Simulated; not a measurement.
# How the atoms sit in GeCl₂

GeCl₂ (space group Fm3̄m, No. 225), with a = 6.490 Å. Cell and atoms were relaxed with PBEsol.

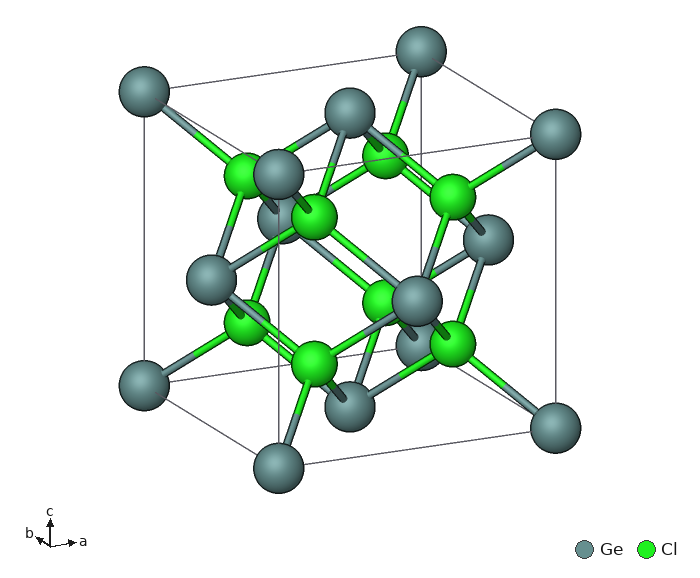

Thin lines mark the conventional cell.

Each Ge has eight Cl neighbours, 2.81 Å away, at the corners of a regular cube. Around each Cl lie four Ge, at the corners of a regular tetrahedron, 2.81 Å away. The bonds link all atoms into one three-dimensional net.

With 4 formula units in a cell of 273.3 Å³ the density is 3.49 g/cm³. The structure was constructed for the calculation and doesn't come from an experiment.

Measured cost: 1.5 s on 4 threads of Arm Neoverse V2, shared host (cell relaxation, PBEsol, GeCl2, 3 atoms, k-mesh 6×6×6, cutoff 420 eV).
